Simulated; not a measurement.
## AlAs wire along [111], 24 atoms a period, H-terminated: bands under strain

Wanted: the relaxed geometry and the bands of the AlAs wire along [111], 24 atoms a period, H-terminated.

Calculated with an electronic-structure code; DFT PBE, plane waves, PAW; relaxation of a wire's period, in the first sound run; inputs show where later runs differ.

## (1) The starting structure

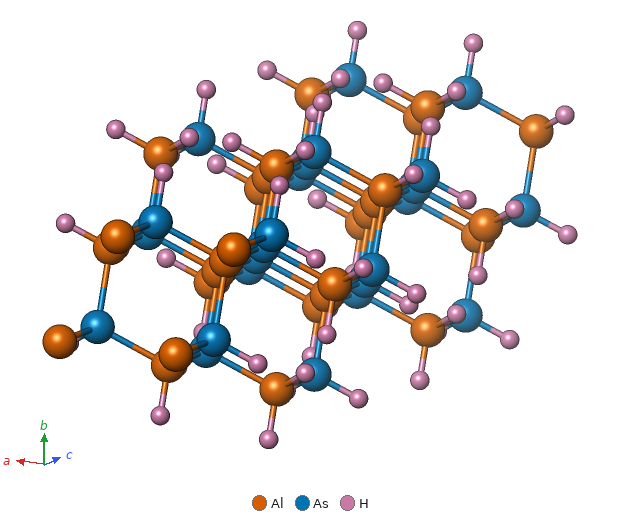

Start, viewed at a slant to the c axis; aluminium orange, arsenic blue, hydrogen pink. 1×1×2 cells are drawn. Some periodic images of atoms are drawn too.

The cell holds 50 atoms: 12 Al, 12 As and 26 H. Cell: a = 15.441 Å, b = 16.759 Å, c = 9.925 Å, α = 90.0°, β = 90.0°, γ = 90.0°. Vacuum lies along a and b. The structure's axis is c.

## (2) Relaxing the period

Band widths follow the bond lengths, so the wire is relaxed first. The atoms and the third cell vector are free; the box across stays fixed as vacuum. A Fermi-Dirac smearing is set since the result may be a metal. The pressure printed is a third of the stress's trace over the whole box, vacuum included; only the stress along the axis is relaxed.

input.yaml

```yaml
crystal:
  lattice:
    - [15.441, 0.0, 0.0]
    - [0.0, 16.759, 0.0]
    - [0.0, 0.0, 9.9246511274]
  atoms:
    - { symbol: Al, position: [0.303212203, 0.640155556, 0.0] }
    - { symbol: Al, position: [0.434412315, 0.430781843, 0.0] }
    - { symbol: Al, position: [0.565612427, 0.640155556, 0.0] }
    - { symbol: As, position: [0.303212203, 0.640155556, 0.25] }
    - { symbol: As, position: [0.434412315, 0.430781843, 0.25] }
    - { symbol: As, position: [0.565612427, 0.640155556, 0.25] }
    - { symbol: As, position: [0.696812539, 0.430781843, 0.25] }
    - { symbol: H, position: [0.565612427, 0.272667304, 0.28060268] }
    - { symbol: H, position: [0.77983175, 0.614525968, 0.28060268] }
    - { symbol: H, position: [0.221250562, 0.596556474, 0.302058925] }
    - { symbol: H, position: [0.303212203, 0.727353719, 0.302058925] }
    - { symbol: H, position: [0.352450674, 0.387182761, 0.302058925] }
    - { symbol: H, position: [0.565612427, 0.727353719, 0.302058925] }
    - { symbol: H, position: [0.77877418, 0.387182761, 0.302058925] }
    - { symbol: Al, position: [0.434412315, 0.570364318, 0.333333333] }
    - { symbol: Al, position: [0.565612427, 0.360990605, 0.333333333] }
    - { symbol: Al, position: [0.696812539, 0.570364318, 0.333333333] }
    - { symbol: As, position: [0.434412315, 0.570364318, 0.583333333] }
    - { symbol: As, position: [0.565612427, 0.360990605, 0.583333333] }
    - { symbol: As, position: [0.696812539, 0.570364318, 0.583333333] }
    - { symbol: H, position: [0.220192993, 0.544734731, 0.613936014] }
    - { symbol: H, position: [0.303212203, 0.41224978, 0.613936014] }
    - { symbol: H, position: [0.351393105, 0.335361018, 0.613936014] }
    - { symbol: H, position: [0.351393105, 0.754108444, 0.613936014] }
    - { symbol: H, position: [0.434412315, 0.202876067, 0.613936014] }
    - { symbol: H, position: [0.517431526, 0.754108444, 0.613936014] }
    - { symbol: H, position: [0.613793328, 0.754108444, 0.613936014] }
    - { symbol: H, position: [0.77983175, 0.754108444, 0.613936014] }
    - { symbol: H, position: [0.647574068, 0.317391523, 0.635392258] }
    - { symbol: H, position: [0.77877418, 0.526765236, 0.635392258] }
    - { symbol: Al, position: [0.303212203, 0.50057308, 0.666666667] }
    - { symbol: Al, position: [0.434412315, 0.291199367, 0.666666667] }
    - { symbol: Al, position: [0.434412315, 0.709946793, 0.666666667] }
    - { symbol: Al, position: [0.565612427, 0.50057308, 0.666666667] }
    - { symbol: Al, position: [0.696812539, 0.709946793, 0.666666667] }
    - { symbol: As, position: [0.303212203, 0.50057308, 0.916666667] }
    - { symbol: As, position: [0.434412315, 0.291199367, 0.916666667] }
    - { symbol: As, position: [0.434412315, 0.709946793, 0.916666667] }
    - { symbol: As, position: [0.565612427, 0.50057308, 0.916666667] }
    - { symbol: As, position: [0.696812539, 0.709946793, 0.916666667] }
    - { symbol: H, position: [0.220192993, 0.684317206, 0.947269347] }
    - { symbol: H, position: [0.696812539, 0.342458542, 0.947269347] }
    - { symbol: H, position: [0.77983175, 0.474943493, 0.947269347] }
    - { symbol: H, position: [0.221250562, 0.456973999, 0.968725591] }
    - { symbol: H, position: [0.352450674, 0.247600286, 0.968725591] }
    - { symbol: H, position: [0.434412315, 0.797144956, 0.968725591] }
    - { symbol: H, position: [0.516373956, 0.247600286, 0.968725591] }
    - { symbol: H, position: [0.696812539, 0.797144956, 0.968725591] }
    - { symbol: H, position: [0.77877418, 0.666347712, 0.968725591] }
    - { symbol: Al, position: [0.696812539, 0.430781843, 0.0] }
kpoints:
  mp_grid: { grid: [1, 1, 9] }
scf:
  occupations: { method: fermi_dirac, width: 0.05 }
hamiltonian:
  xc: pbe
relax:
  cell: { fix: [a, b, alpha, beta, gamma] }
  max_steps: 45
  f_tol: 0.03
```

Command:

```console
dft run input.yaml --threads 4 --pin off --max-ram 16384MiB --backend cpu --events-out ev --progress --plain --runs-dir out
```

Numbers of over 12 decimals in the logs are rounded to 6 here.

The program printed:

```text
Engine: dft, aarch64-unknown-linux-gnu
Pseudopotentials: kind: paw
Pseudopotential: Al, paw, valence charge 3, recommended cutoff 420 eV (normal), Al.paw
Pseudopotential: As, paw, valence charge 15, recommended cutoff 420 eV (normal), As.paw
Pseudopotential: H, paw, valence charge 1, recommended cutoff 420 eV (normal), H.paw
Functional definition: PBE
  parameter kappa = 0.804
  parameter beta = 0.066725
  exchange = pbe_x(kappa = kappa, mu = beta*pi^2/3)
  correlation = pbe_c(beta = beta)
Crystal: 50 atoms, lattice volume = 2568.259 Å³
Basis set: ecut = 420 eV, 50151 PW (Γ), exchange–correlation on 216×240×144 points (8 copies of the dense FFT grid, shifted against one another)
Bands: 171, of which v1, the nominal top of the filled ones, is band 121 counted from 1 (120 counted from 0)
Symmetry: 1 space group operations
Space group: P1 (ITA 1), of the structure as read, at distance tolerance 1.4e-4 Å
k-points: 5 of 9 (time reversal used)
Non-local potential: Al, projectors of the file, l = 0: 2, l = 1: 2, l = 2: 1
Non-local potential: As, projectors of the file, l = 0: 2, l = 1: 2, l = 2: 3, l = 3: 1
Non-local potential: H, projectors of the file, l = 0: 2, l = 1: 1
PAW form: soft (Blöchl's): semilocal exchange-correlation on the pseudo side does not see the compensation charge
PAW one-centre angular grid: Al, 110 points (default); XC on 64 Gauss nodes
PAW one-centre angular grid: As, 590 points (default); XC on 64 Gauss nodes
PAW one-centre angular grid: H, 110 points (default); XC on 64 Gauss nodes
Initial density: superposition of atomic densities (neutral atoms: chi_scale 0, normalization atom), corrected by the library's trained network
Initial wavefunctions: pseudopotential atomic-orbital guess
Functional: x = pbe(κ = 0.804, μ = 0.219515), c = pbe(β = 0.066725)
SCF iter   1: F=—  HF=-65135.686547 eV  |F-HF|=—  |Δ(HF+E_count)|=         —  Δρ=2.84e-3  dr2=6.89e-1  ethr=1.77e-3  ⟨swp⟩=7.0  Hψ=3945  notcnv=0  defer=53
preconditioner: auto → Resta (q_TF=auto, 1.840 Å⁻¹)  ε∞=1.8  [insulator: Δε(μ)=2.518 eV  Ē_g=9.007 eV  σ=0.050 eV  W_gap=1.00  n_scr=272 (ndim 8)  ℏωp=8.1 eV  f_vac=0.635  D(μ)=0.00/eV (n_scr^D=0)  ε∞_Penn≈1.8  vacuum switching on, ρ_ref=5.9e-3 e/Å³]
SCF iter   2: F=—  HF=-65135.481499 eV  |F-HF|=—  |Δ(HF+E_count)|=   2.05e-1  Δρ=1.02e-3  dr2=6.62e-2  ethr=2.85e-4  ⟨swp⟩=3.0  Hψ=1218  notcnv=0  defer=205
SCF iter   3: F=—  HF=-65135.476628 eV  |F-HF|=—  |Δ(HF+E_count)|=   4.87e-3  Δρ=4.76e-4  dr2=1.08e-2  ethr=2.73e-5  ⟨swp⟩=2.6  Hψ=943  notcnv=0  defer=205
SCF iter   4: F=—  HF=-65135.479741 eV  |F-HF|=—  |Δ(HF+E_count)|=   3.11e-3  Δρ=1.97e-4  dr2=1.40e-3  ethr=4.46e-6  ⟨swp⟩=2.0  Hψ=895  notcnv=0  defer=205
SCF iter   5: F=—  HF=-65135.480542 eV  |F-HF|=—  |Δ(HF+E_count)|=   8.01e-4  Δρ=4.56e-5  dr2=1.12e-4  ethr=5.78e-7  ⟨swp⟩=2.0  Hψ=945  notcnv=0  defer=205
SCF iter   6: F=—  HF=-65135.480556 eV  |F-HF|=—  |Δ(HF+E_count)|=   1.43e-5  Δρ=1.46e-5  dr2=8.84e-6  ethr=4.61e-8  ⟨swp⟩=2.0  Hψ=1251  notcnv=0  defer=205
SCF iter   7: F=—  HF=-65135.481279 eV  |F-HF|=—  |Δ(HF+E_count)|=   7.23e-4  Δρ=5.38e-6  dr2=1.05e-6  ethr=3.65e-9  ⟨swp⟩=2.0  Hψ=1460  notcnv=0  defer=205
SCF iter   8: F=—  HF=-65135.481280 eV  |F-HF|=—  |Δ(HF+E_count)|=   1.20e-6  Δρ=1.65e-6  dr2=1.27e-7  ethr=4.35e-10  ⟨swp⟩=2.0  Hψ=980  notcnv=0  defer=205
SCF iter   9: F=-65135.481281 eV  HF=-65135.481281 eV  |F-HF|=4.07e-9  |Δ(HF+E_count)|=   1.01e-7  Δρ=4.74e-7  dr2=9.69e-9  ethr=4.13e-11  ⟨swp⟩=4.0  Hψ=2346  notcnv=0
SCF 1 converged in 9 iterations: F = -65135.481281 eV  dr2 = 9.69e-9
  greatest PAW one-centre occupation: 0.999 electrons in one spin orbital (limit 2), on the As atom at site 39 (counted from 0), in its partial waves of l = 2
relax step   1: F+E_penalty+E_count = -65135.48128051 eV  Δ(F+E_penalty+E_count) = +0.000e0 eV  max|allowed force component| = 8.951e-1 eV/Å  Δτ_max = 0.0000 Å  P = +0.224 GPa  Ω = 2568.259 Å³  fix = [a, b, alpha, beta, gamma]  reactions: a +0.215, b +0.107 GPa; alpha +0.003, beta -0.006, gamma +0.097 GPa/rad  (9 SCF iters, dr2 threshold 1.00e-7 eV, accepted)
Crystal: 50 atoms, lattice volume = 2578.234 Å³
Basis set: ecut = 420 eV, 50355 PW (Γ), exchange–correlation on 216×240×144 points (8 copies of the dense FFT grid, shifted against one another)
Initial density: handed on by an earlier stage of this run
Initial wavefunctions: those handed on with the density
iter 1 solved again at ethr=3.81e-4 eV; its pass at ethr=3.10e-3 eV (dr2=9.23e-1 eV) is discarded
SCF iter   1: F=—  HF=-65137.420259 eV  |F-HF|=—  |Δ(HF+E_count)|=         —  Δρ=6.18e-3  dr2=9.30e-1  ethr=3.81e-4  ⟨swp⟩=7.4  Hψ=3914  notcnv=0  defer=3
preconditioner: auto → Resta (q_TF=auto, 1.839 Å⁻¹)  ε∞=1.8  [insulator: Δε(μ)=2.534 eV  Ē_g=9.052 eV  σ=0.050 eV  W_gap=1.00  n_scr=272 (ndim 8)  ℏωp=8.1 eV  f_vac=0.635  D(μ)=0.00/eV (n_scr^D=0)  ε∞_Penn≈1.8  vacuum switching on, ρ_ref=5.9e-3 e/Å³]
SCF iter   2: F=—  HF=-65137.208740 eV  |F-HF|=—  |Δ(HF+E_count)|=   2.12e-1  Δρ=2.90e-3  dr2=1.69e-1  ethr=3.81e-4  ⟨swp⟩=3.4  Hψ=1336  notcnv=0  defer=123
SCF iter   3: F=—  HF=-65137.183909 eV  |F-HF|=—  |Δ(HF+E_count)|=   2.48e-2  Δρ=6.27e-4  dr2=2.49e-2  ethr=6.98e-5  ⟨swp⟩=2.6  Hψ=1153  notcnv=0  defer=123
SCF iter   4: F=—  HF=-65137.179292 eV  |F-HF|=—  |Δ(HF+E_count)|=   4.62e-3  Δρ=1.80e-4  dr2=1.29e-3  ethr=1.03e-5  ⟨swp⟩=2.0  Hψ=1018  notcnv=0  defer=123
SCF iter   5: F=—  HF=-65137.179713 eV  |F-HF|=—  |Δ(HF+E_count)|=   4.22e-4  Δρ=4.94e-5  dr2=7.83e-5  ethr=5.31e-7  ⟨swp⟩=2.0  Hψ=1293  notcnv=0  defer=123
SCF iter   6: F=—  HF=-65137.179748 eV  |F-HF|=—  |Δ(HF+E_count)|=   3.43e-5  Δρ=1.54e-5  dr2=1.29e-5  ethr=3.23e-8  ⟨swp⟩=2.0  Hψ=1245  notcnv=0  defer=123
SCF iter   7: F=-65137.179750 eV  HF=-65137.179750 eV  |F-HF|=6.89e-7  |Δ(HF+E_count)|=   2.20e-6  Δρ=4.79e-6  dr2=8.31e-7  ethr=2.07e-9  ⟨swp⟩=4.0  Hψ=2375  notcnv=0
SCF 2 converged in 7 iterations: F = -65137.179750 eV  dr2 = 8.31e-7
  greatest PAW one-centre occupation: 0.999 electrons in one spin orbital (limit 2), on the As atom at site 3 (counted from 0), in its partial waves of l = 2
relax step   2: F+E_penalty+E_count = -65137.17975046 eV  Δ(F+E_penalty+E_count) = -1.698e0 eV  max|allowed force component| = 5.025e-1 eV/Å  Δτ_max = 0.1949 Å  P = +0.147 GPa  Ω = 2578.234 Å³  energy of the carried Pulay correction = -1.615e-3 eV  fix = [a, b, alpha, beta, gamma]  reactions: a +0.214, b +0.138 GPa; alpha +0.001, beta -0.001, gamma +0.067 GPa/rad  (7 SCF iters, dr2 threshold 5.00e-6 eV, accepted)
Crystal: 50 atoms, lattice volume = 2580.106 Å³
[...]
SCF converged after 5 iterations
Free energy (F): -65138.249422 eV
Harris-Foulkes:  -65138.249422 eV  (|F-HF|=2.58e-7)
Internal energy: -65138.249422 eV  (E = F + TS)
E sigma→0 (E₀):  -65138.249422 eV
Fermi energy:    -1.667650 eV
--- Per-component energies (eV) ---
  E_band       = -5364.057275
  E_kinetic    = 1840.530845
  E_local      = -85114.951641  (includes V_loc(G=0)·N_el)
  E_nonlocal   = -7874.857202
  E_hartree    = 42325.879742
  E_xc         = -1642.825849
  E_vxc        = -1574.787545  (∫ρ·V_xc dr)
  E_paw        = -27654.189041  (= ΣΔE_a)
  E_vpaw       = 2708.276832  (= ΣTr[D̂ρ^β])
  E_aug_tail   = -0.030524  (compensation charges beyond the density's cutoff)
  E_ewald      = 12982.194247
  E_smearing   = -0.000000  (= −TS)
  E_closure    = -0.000000  (closes the sum)
  Σ components = -65138.249422   (vs F -65138.249422, Δ=0.00e0)
--- Forces (eV/Å), atoms counted from 1 ---
  atom   1  Al     0.00389450    -0.00203554    -0.00328805
  atom   2  Al    -0.00078946     0.00245159     0.00170655
  atom   3  Al    -0.00285688    -0.00021633     0.00164115
  atom   4  As     0.00271259    -0.00147166     0.00901932
  atom   5  As    -0.00681602    -0.00945714     0.00602209
  atom   6  As     0.00500671     0.01044116     0.00633163
  atom   7  As     0.00137969    -0.00072030     0.00962346
  atom   8  H      0.00034875    -0.00023348     0.00228132
  atom   9  H      0.00045459    -0.00023147     0.00222859
  atom  10  H     -0.00136998     0.00107740    -0.00073033
  atom  11  H     -0.00143321     0.00085503    -0.00059050
  atom  12  H      0.00003562    -0.00283370    -0.00193084
  atom  13  H      0.00264020     0.00146316    -0.00196836
  atom  14  H      0.00135875    -0.00085548    -0.00251682
  atom  15  Al    -0.00403487     0.00236905    -0.00494869
  atom  16  Al     0.00051852     0.00527552    -0.01096483
  atom  17  Al    -0.00440428    -0.00340238    -0.01107487
  atom  18  As    -0.00461368     0.00310156    -0.00106507
  atom  19  As    -0.01190287     0.00201813     0.00042008
  atom  20  As    -0.00740159     0.00906607     0.00061445
  atom  21  H      0.00953069    -0.00636998     0.00329987
  atom  22  H     -0.00570416     0.00989241     0.00254865
  atom  23  H     -0.00452424     0.00102097    -0.00758131
  atom  24  H      0.01019444    -0.00494886     0.00319034
  atom  25  H      0.00287669    -0.00163349    -0.00102313
  atom  26  H     -0.01141010     0.00009182     0.00247973
  atom  27  H     -0.00240189     0.00221078    -0.00695830
  atom  28  H      0.00174378    -0.00164797    -0.00131697
  atom  29  H      0.01663648    -0.00545910     0.00258883
  atom  30  H      0.01260180    -0.01115061     0.00248583
  atom  31  Al     0.00308114    -0.00336176    -0.00729765
  atom  32  Al    -0.00420597    -0.00040366     0.00259631
  atom  33  Al     0.00472216    -0.00137795    -0.00743984
  atom  34  Al     0.00001189    -0.00001385     0.00532998
  atom  35  Al    -0.00053336     0.00371873     0.00220479
  atom  36  As    -0.00728959    -0.00029399     0.00306107
  atom  37  As    -0.00850983    -0.01140317     0.01927602
  atom  38  As    -0.00341037     0.00625274     0.00341171
  atom  39  As     0.01073591    -0.00609260    -0.00784287
  atom  40  As     0.00530000     0.01190277     0.01816675
  atom  41  H      0.00007920     0.00018715     0.00113027
  atom  42  H     -0.00015866     0.00023148    -0.00098374
  atom  43  H     -0.00019016    -0.00029842    -0.00109830
  atom  44  H      0.00114372     0.00018536    -0.00112094
  atom  45  H      0.01543857     0.00845897    -0.01076423
  atom  46  H      0.00065352    -0.00094356    -0.00116982
  atom  47  H     -0.00701192     0.00484851    -0.00418415
  atom  48  H      0.00050959    -0.01627156    -0.01016167
  atom  49  H     -0.00692085     0.00300877    -0.00358262
  atom  50  Al    -0.00572364     0.00300202    -0.00004978
  max |Σ_I F_I| component: 8.08e-6 eV/Å
--- Stress (GPa, compression-positive) ---
       -0.002338       0.000678      -0.001330
        0.000674      -0.000195       0.001077
       -0.001332       0.001078       0.005163
  P = ⅓ Tr σ = 0.0009 GPa (0.009 kbar)
--- Relaxed structure (18 steps of the walk, 17 accepted, 1 SCFs on fresh bases) ---
  F+E_penalty+E_count = -65138.24942192 eV   max|allowed force component| = 1.928e-2 eV/Å   (the final SCF, on the basis selected at the relaxed cell)
  cell:  # Å, volume = 2569.8406 Å³
    - [15.441, 0, 0]
    - [0, 16.759, 0]
    - [0, 0, 9.930764]
  atoms:
    - { symbol: Al, position: [0.284111, 0.651189, -0.012226] }
    - { symbol: Al, position: [0.424349, 0.441123, -0.00271595] }
    - { symbol: Al, position: [0.551871, 0.643112, -0.002733] }
    - { symbol: As, position: [0.302153, 0.641414, 0.240095] }
    - { symbol: As, position: [0.433855, 0.438101, 0.247434] }
    - { symbol: As, position: [0.559250, 0.636800, 0.247435] }
    - { symbol: As, position: [0.681388, 0.438260, 0.238386] }
    - { symbol: H, position: [0.555990, 0.268742, 0.277071] }
    - { symbol: H, position: [0.779469, 0.622316, 0.276797] }
    - { symbol: H, position: [0.220881, 0.606323, 0.302308] }
    - { symbol: H, position: [0.294844, 0.723818, 0.302372] }
    - { symbol: H, position: [0.352158, 0.397445, 0.298411] }
    - { symbol: H, position: [0.557329, 0.722257, 0.298739] }
    - { symbol: H, position: [0.760983, 0.395582, 0.293141] }
    - { symbol: Al, position: [0.429287, 0.573471, 0.348324] }
    - { symbol: Al, position: [0.560582, 0.357913, 0.332747] }
    - { symbol: Al, position: [0.697502, 0.574785, 0.332653] }
    - { symbol: As, position: [0.420710, 0.577944, 0.592347] }
    - { symbol: As, position: [0.555108, 0.367696, 0.582646] }
    - { symbol: As, position: [0.685553, 0.574713, 0.582543] }
    - { symbol: H, position: [0.204357, 0.535008, 0.593463] }
    - { symbol: H, position: [0.314195, 0.403472, 0.622902] }
    - { symbol: H, position: [0.380621, 0.244260, 0.594042] }
    - { symbol: H, position: [0.351388, 0.771431, 0.594957] }
    - { symbol: H, position: [0.534354, 0.179344, 0.700353] }
    - { symbol: H, position: [0.530435, 0.750855, 0.620769] }
    - { symbol: H, position: [0.713557, 0.775607, 0.593112] }
    - { symbol: H, position: [0.852346, 0.685828, 0.698294] }
    - { symbol: H, position: [0.647702, 0.344756, 0.617985] }
    - { symbol: H, position: [0.753196, 0.512212, 0.618441] }
    - { symbol: Al, position: [0.290583, 0.495069, 0.651819] }
    - { symbol: Al, position: [0.469421, 0.251640, 0.674410] }
    - { symbol: Al, position: [0.433037, 0.723316, 0.651713] }
    - { symbol: Al, position: [0.551872, 0.507873, 0.666840] }
    - { symbol: Al, position: [0.751824, 0.701402, 0.673412] }
    - { symbol: As, position: [0.296641, 0.511699, 0.905805] }
    - { symbol: As, position: [0.427390, 0.301115, 0.910069] }
    - { symbol: As, position: [0.421904, 0.710134, 0.905854] }
    - { symbol: As, position: [0.557751, 0.504786, 0.916801] }
    - { symbol: As, position: [0.685140, 0.710217, 0.909700] }
    - { symbol: H, position: [0.197761, 0.697648, 0.950292] }
    - { symbol: H, position: [0.682146, 0.340862, 0.937064] }
    - { symbol: H, position: [0.773952, 0.484927, 0.936896] }
    - { symbol: H, position: [0.219493, 0.468323, 0.967116] }
    - { symbol: H, position: [0.342261, 0.263838, 0.954214] }
    - { symbol: H, position: [0.424458, 0.793418, 0.966989] }
    - { symbol: H, position: [0.484089, 0.259424, 1.013346] }
    - { symbol: H, position: [0.678134, 0.796744, 0.954159] }
    - { symbol: H, position: [0.752810, 0.685381, 1.012443] }
    - { symbol: Al, position: [0.694171, 0.431239, -0.014432] }
```

Wall time 19 min (4 threads of Arm Neoverse V1, shared host); peak memory 7.3 GiB; 76 min of CPU time.

[end of part 1 of 4]

[Logs are printed without paths, hosts, clocks, repeated set-up lines and the standing remarks that a program may print on its own settings, such as how far it seeks lower states.]

[Hosts, paths, dates, database ids (printed as entryN), source tags and the programs' standing remarks are cut or masked in the printed files.]
